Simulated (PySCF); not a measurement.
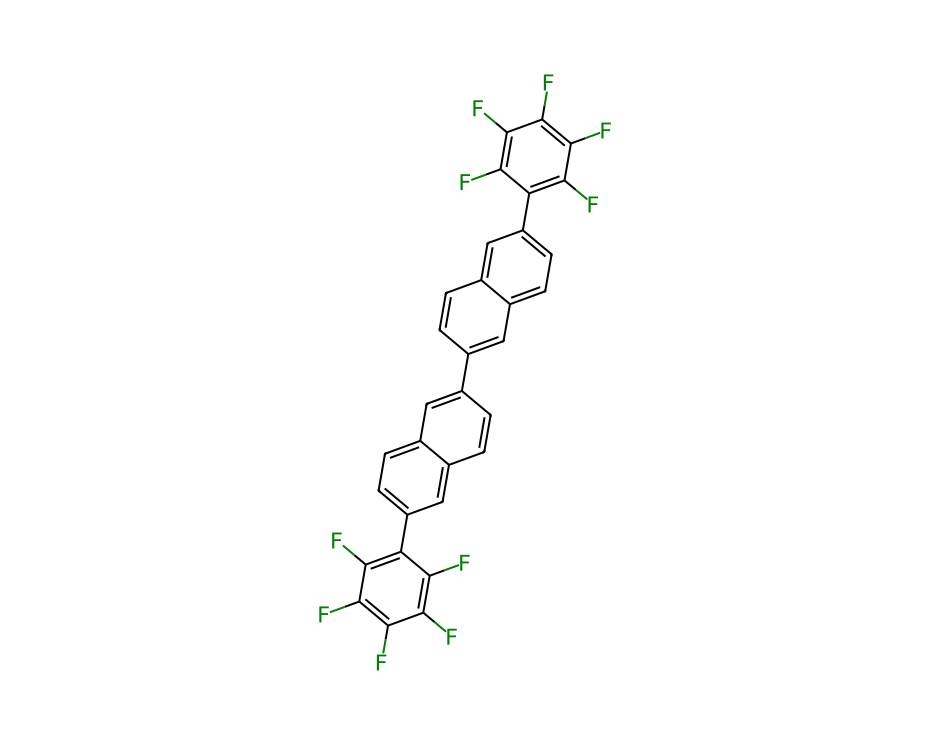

Computed geometry: GFN2-xTB optimisation. No frequency run is at hand to confirm it as a minimum. Level of theory: LC-wPBE/6-31G*, gas phase (PySCF 2.14.0). Excitations: vertical, Tamm–Dancoff approximation.

Computed properties:

The species is C32H12F10 (`Fc1c(F)c(F)c(-c2ccc3cc(-c4ccc5cc(-c6c(F)c(F)c(F)c(F)c6F)ccc5c4)ccc3c2)c(F)c1F`).
- dipole moment: 0.27 D
- HOMO energy (Kohn–Sham orbital): −8.41 eV
- LUMO energy (Kohn–Sham orbital): 0.18 eV
- HOMO–LUMO gap: 8.59 eV
- mean static polarisability: 355.1 bohr³
- lowest vertical singlet excitation: 4.74 eV
- its oscillator strength: 0.001
- brightest of the 5 lowest singlets: 4.84 eV
- its oscillator strength: 1.21

Time and hardware: the PySCF run behind this (54 atoms in its input) needed 3.4 min on 4 threads of Arm Neoverse N1, with a peak memory of 3.2 GiB. The host was shared with other jobs, which can slow a run.
